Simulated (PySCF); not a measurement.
# C5H7NO: a tour of settings, part 2 of 2

PySCF 2.14.0. Atoms count from 0. The steps go on from the part before.

## 6. J couplings: PBE0/Sadlej pVTZ in benzene

The job: settings as JSON, then the geometry in Å.

```
{"job": {"kind": "j", "xc": "PBE0", "basis": "Sadlej pVTZ", "solvent": "benzene"}, "charge": 0, "multiplicity": 1}
C     -0.829330     1.212205    -0.359911
C     -0.163387    -0.117816    -0.651049
C     -0.699819    -1.342688     0.103633
O      0.575854    -1.591193     0.698643
C      1.158406    -0.430018     0.094626
C      1.584233     0.559791     1.059526
N      1.909118     1.343546     1.825359
H     -0.930748     1.369165     0.711789
H     -0.240157     2.029348    -0.771127
H     -1.818513     1.234118    -0.812437
H     -0.076363    -0.274766    -1.727273
H     -1.026552    -2.185622    -0.509947
H     -1.458586    -1.117503     0.858618
H      2.015163    -0.689041    -0.542616
```

Method: PBE0/Sadlej pVTZ indirect spin-spin coupling, non-relativistic, IEF-PCM benzene.

Output:

```text
coarse grid: 11920 points
cycle   1  E = -324.2529249800  dE =  1.053e+00  |g| = 6.564e-01  |ddm| = 4.357e+01
cycle   2  E = -324.0556299864  dE =  1.973e-01  |g| = 1.192e+00  |ddm| = 7.661e+00
cycle   3  E = -324.3393160088  dE = -2.837e-01  |g| = 1.542e-01  |ddm| = 3.596e+00
cycle   4  E = -324.3433721294  dE = -4.056e-03  |g| = 8.028e-02  |ddm| = 1.133e+00
cycle   5  E = -324.3446388229  dE = -1.267e-03  |g| = 2.076e-02  |ddm| = 3.004e-01
cycle   6  E = -324.3447307844  dE = -9.196e-05  |g| = 3.964e-03  |ddm| = 2.202e-01
cycle   7  E = -324.3447343355  dE = -3.551e-06  |g| = 7.414e-04  |ddm| = 3.417e-02
final grid: 115848 points
cycle   8  E = -324.3607162906  dE = -3.192e-05  |g| = 1.085e-02  |ddm| = 6.640e-01
cycle   9  E = -324.3606872880  dE =  2.900e-05  |g| = 1.651e-02  |ddm| = 2.161e-01
cycle  10  E = -324.3607399420  dE = -5.265e-05  |g| = 1.428e-03  |ddm| = 7.997e-02
cycle  11  E = -324.3607403832  dE = -4.412e-07  |g| = 2.355e-04  |ddm| = 1.268e-02
cycle  12  E = -324.3607403914  dE = -8.184e-09  |g| = 1.429e-04  |ddm| = 2.301e-03
cycle  13  E = -324.3607403951  dE = -3.766e-09  |g| = 6.209e-05  |ddm| = 6.345e-04
cycle  14  E = -324.3607403959  dE = -8.171e-10  |g| = 1.118e-05  |ddm| = 3.490e-04
converged SCF energy = -324.3607403959

Indirect spin-spin couplings (Hz)
  i      j    bonds     total        FC       PSO       DSO        SD
  0 C    1 C    1     31.956    32.360    -0.635     0.232         -
  0 C    2 C    2     -1.124    -1.020    -0.118     0.014         -
  0 C    3 O    3      0.480     0.443     0.001     0.036         -
  0 C    4 C    2     -2.040    -1.946    -0.119     0.025         -
  0 C    5 C    3      3.764     3.741    -0.044     0.067         -
  0 C    7 H    1    116.716   115.244     0.684     0.789         -
  0 C    8 H    1    113.288   111.742     0.817     0.729         -
  0 C    9 H    1    115.154   113.601     0.846     0.707         -
  0 C   10 H    2     -2.331    -2.225     0.039    -0.145         -
  0 C   11 H    3      3.461     3.585     0.201    -0.324         -
  0 C   12 H    3      5.726     5.652    -0.061     0.135         -
  0 C   13 H    3      2.761     2.880     0.204    -0.323         -
  1 C    2 C    1     27.569    26.622     0.680     0.267         -
  1 C    3 O    2     -5.947    -5.789    -0.143    -0.014         -
  1 C    4 C    1     25.977    24.995     0.679     0.303         -
  1 C    5 C    2     -2.247    -2.170    -0.138     0.061         -
  1 C    6 N    3     -0.498    -0.395    -0.100     0.027    -0.030
  1 C    7 H    2     -5.594    -5.537    -0.035    -0.022         -
  1 C    8 H    2     -5.064    -5.030     0.001    -0.035         -
  1 C    9 H    2     -3.794    -3.776     0.023    -0.041         -
  1 C   10 H    1    127.764   126.622     0.017     1.125         -
  1 C   11 H    2     -2.915    -3.013     0.225    -0.127         -
  1 C   12 H    2     -3.291    -3.443     0.239    -0.086         -
  1 C   13 H    2     -4.043    -4.177     0.200    -0.066         -
  2 C    3 O    1     17.274    20.675    -3.273    -0.129         -
  2 C    4 C    2     -9.060    -8.620    -0.497     0.057         -
  2 C    5 C    3      1.210     1.184     0.053    -0.027         -
  2 C    7 H    3      2.872     2.876    -0.121     0.117         -
  2 C    8 H    3     12.512    12.656     0.250    -0.394         -
  2 C    9 H    3      3.020     3.012    -0.001     0.009         -
  2 C   10 H    2     -3.304    -3.367     0.148    -0.086         -
  2 C   11 H    1    137.828   137.262    -0.430     0.995         -
  2 C   12 H    1    136.782   136.246    -0.503     1.040         -
  2 C   13 H    3      2.679     2.967     0.150    -0.437         -
  3 O    4 C    1     18.706    21.539    -2.683    -0.150         -
  3 O    5 C    2     -3.555    -4.243     0.714    -0.026         -
  3 O    6 N    3      0.053     0.247    -0.177    -0.017    -0.000
  3 O   10 H    3      0.024     0.044    -0.223     0.204         -
  3 O   11 H    2     -6.717    -5.999    -0.825     0.107         -
  3 O   12 H    2     -5.819    -5.129    -0.787     0.097         -
  3 O   13 H    2     -6.559    -5.835    -0.806     0.082         -
  4 C    5 C    1     69.931    71.466    -1.871     0.336         -
  4 C    6 N    2      3.130     2.897     0.251     0.054    -0.073
  4 C    7 H    3      2.564     2.559    -0.104     0.109         -
  4 C    8 H    3      3.616     3.585    -0.019     0.050         -
  4 C    9 H    3     12.758    12.864     0.258    -0.363         -
  4 C   10 H    2     -2.970    -3.116     0.117     0.029         -
  4 C   11 H    3      4.241     4.508     0.138    -0.405         -
  4 C   12 H    3      1.296     1.573     0.066    -0.344         -
  4 C   13 H    1    145.702   144.948    -0.476     1.230         -
  5 C    6 N    1    -15.381   -10.435     0.874    -0.015    -5.804
  5 C    9 H    4     -0.298    -0.252     0.204    -0.250         -
  5 C   10 H    3      4.974     5.030     0.200    -0.255         -
  5 C   11 H    4      0.836     0.926     0.301    -0.391         -
  5 C   12 H    4     -0.718    -0.728     0.046    -0.036         -
  5 C   13 H    2     -2.863    -2.761    -0.189     0.087         -
  6 N   10 H    4     -0.157    -0.209    -0.149     0.158     0.043
  6 N   13 H    3     -1.157    -0.974    -0.370     0.191    -0.004
  7 H    8 H    2    -13.582   -13.163     1.830    -2.249         -
  7 H    9 H    2    -13.521   -13.056     1.921    -2.386         -
  7 H   10 H    3     11.065    11.888     1.870    -2.694         -
  7 H   11 H    4     -0.542    -0.127     1.050    -1.465         -
  7 H   13 H    4     -0.746    -0.281     1.154    -1.619         -
  8 H    9 H    2    -14.425   -13.939     2.041    -2.527         -
  8 H   10 H    3      2.797     2.849     0.274    -0.327         -
  8 H   12 H    4     -0.679    -0.292     1.104    -1.490         -
  8 H   13 H    4     -0.454    -0.303     0.389    -0.540         -
  9 H   10 H    3      3.133     3.172     0.264    -0.304         -
  9 H   11 H    4     -0.365    -0.214     0.397    -0.548         -
  9 H   12 H    4     -0.202    -0.327    -0.265     0.391         -
  9 H   13 H    4     -0.528    -0.093     1.214    -1.649         -
 10 H   11 H    3      6.919     6.777    -0.099     0.241         -
 10 H   12 H    3      4.452     5.156     1.608    -2.312         -
 10 H   13 H    3      7.189     6.967    -0.257     0.479         -
 11 H   12 H    2     -6.899    -6.388     1.660    -2.171         -
 11 H   13 H    4     -0.899    -0.545     0.873    -1.228         -
 12 H   13 H    4     -0.561     0.220     1.781    -2.561         -
```

Wall time 35 s (1 thread of Arm Neoverse V2, shared host); peak memory 1.1 GiB.

The basis is not made for couplings: without tight functions at the nuclei these values are rough.

Couplings of 1 Hz or more, nine at most for each number of bonds, with means over like pairs (isotopes 13C, 1H, 15N, 17O):

| pair | bonds | J (Hz) | Fermi contact (Hz) | dihedral (°) |
| --- | --- | --- | --- | --- |
| C4–H13 | 1 | 145.7 | 144.9 | – |
| C2–H11 | 1 | 137.8 | 137.3 | – |
| C2–H12 | 1 | 136.8 | 136.2 | – |
| C1–H10 | 1 | 127.8 | 126.6 | – |
| C0–H7 | 1 | 115.1 | 113.5 | – |
| C4–C5 | 1 | 69.9 | 71.5 | – |
| C0–C1 | 1 | 32.0 | 32.4 | – |
| C1–C2 | 1 | 27.6 | 26.6 | – |
| C1–C4 | 1 | 26.0 | 25.0 | – |
| H7–H8 | 2 | -13.8 | -13.4 | – |
| C2–C4 | 2 | -9.1 | -8.6 | – |
| H11–H12 | 2 | -6.9 | -6.4 | – |
| O3–H11 | 2 | -6.7 | -6.0 | – |
| O3–H13 | 2 | -6.6 | -5.8 | – |
| C1–O3 | 2 | -5.9 | -5.8 | – |
| O3–H12 | 2 | -5.8 | -5.1 | – |
| C1–H7 | 2 | -4.8 | -4.8 | – |
| C1–H13 | 2 | -4.0 | -4.2 | – |
| H10–H13 | 3 | 7.2 | 7.0 | 4 |
| H10–H11 | 3 | 6.9 | 6.8 | -6 |
| C4–H7 | 3 | 6.3 | 6.3 | – |
| C2–H7 | 3 | 6.1 | 6.2 | – |
| C0–H12 | 3 | 5.7 | 5.7 | -6 |
| H7–H10 | 3 | 5.7 | 6.0 | – |
| C5–H10 | 3 | 5.0 | 5.0 | 133 |
| H10–H12 | 3 | 4.5 | 5.2 | -136 |
| C4–H11 | 3 | 4.2 | 4.5 | – |

The spin-dipole term was solved for some atoms only; pairs without it lack that part.

The response was solved for the nuclei of C, H, N alone, so couplings that need other nuclei can be missing.

Quadrupole couplings from the field gradients of the same density:

| atom | isotope | eQq/h (MHz) | η |
| --- | --- | --- | --- |
| O3 | 17O | 11.7 | 0.79 |
| N6 | 14N | -3.756 | 0.20 |

Joined with the shifts from before (PBE0/pcSseg-1, scaled to CDCl3), the couplings predict the line list below for 500 MHz.

¹H NMR δ 5.03 (m, 1H), 4.72 (m, 1H), 4.36 (m, 1H), 3.14 (m, 1H), 1.49 (d, J = 5.7 Hz, 3H).

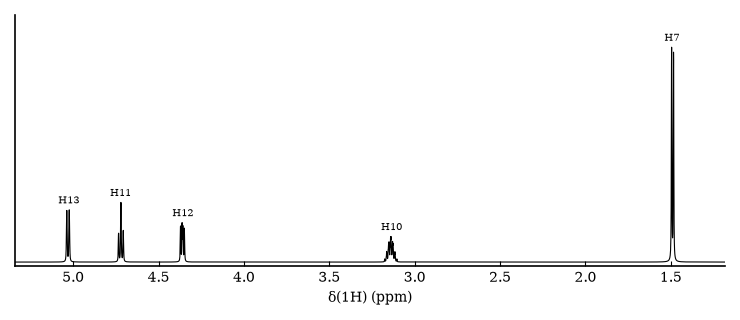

Simulated proton spectrum at 500 MHz, by exact diagonalisation of each spin system; lines 1.2 Hz wide, exchangeable protons uncoupled.

## 7. Run by run: NMR shifts

Shifts (ppm) of some atoms, chosen among heavy atoms and hydrogens apart, with basis size and wall time:

| run | C5 | C2 | C1 | H13 | H10 | O3 | N6 | functions | time |
| --- | --- | --- | --- | --- | --- | --- | --- | --- | --- |
| PBE0/pcSseg-1 | 121.6 | 79.7 | 34.8 | 5.22 | 3.21 | 25.3 | 318.5 | 154 | 13 s |
| KT3/6-311+G(2d,p) | 109.7 | 78.1 | 37.3 | 5.65 | 3.56 | 38.1 | 274.8 | 231 | 35 s |

## 8. Results

What follows sums up all 2 parts.

| quantity | value |
| --- | --- |
| ¹³C shifts against TMS (PBE0/pcSseg-1) | 121.6, 79.7, 72.4, 34.8, 18.9 ppm |
| ¹H shifts against TMS (PBE0/pcSseg-1, means over atoms taken as alike) | 5.22, 4.90, 4.51, 3.21, 1.47 ppm |
| ¹⁷O shifts against H2O (PBE0/pcSseg-1) | 25.3 ppm |
| ¹⁵N shifts against NH3 (PBE0/pcSseg-1) | 318.5 ppm |
| lowest singlet (PBE0/def2-SVPD) | 6.36 eV (195 nm), f = 0.005 |
| brightest single state of those computed | state 4, 7.62 eV, f = 0.016 |
| lowest triplet | 5.87 eV |
| largest coupling of the table (PBE0/Sadlej pVTZ) | ¹J(C,H) C4–H13, 145.7 Hz |
| range of the shift of N6 | 274.8 to 318.5 ppm |
| property runs in this session | 5, of which 1 failed and 0 gave unsound results |

**Reading.** Single values in the summary come from the first run of each kind that ended normally (PBE0/pcSseg-1; PBE0/def2-SVPD; PBE0/Sadlej pVTZ), which need not be the best level. The most deshielded carbon is C5 (nitrile carbon), at 121.6 ppm: this is the usual window of a C≡N carbon, which has no attached hydrogen. H13 (hydrogen on an sp3 CH bonded to O, α to a nitrile) lies farthest downfield among hydrogen, at 5.22 ppm; its carbon carries O, an electronegative neighbour. At PBE0/pcSseg-1: Shielding is most anisotropic at N6 (span 469 ppm, paramagnetic term -390 ppm). The lowest singlet, at 6.36 eV, is HOMO→LUMO 0.97 and is weak; of the 6 states computed, the strongest absorption comes from state 4 at 7.62 eV. The lowest triplet lies 0.49 eV below the lowest singlet (triplets in Tamm-Dancoff, singlets in full TDDFT). In the run at PBE0/Sadlej pVTZ, the largest coupling of the table is C4–H13, 145.7 Hz, of which the Fermi-contact term gives 144.9 Hz. Couplings across rotatable bonds belong to this one conformer; where others are populated, the observed values are averages. Across the 2 runs the shift of N6 moves most, between 274.8 (KT3/6-311+G(2d,p)) and 318.5 ppm (PBE0/pcSseg-1). Couplings from bases without tight functions are rough.
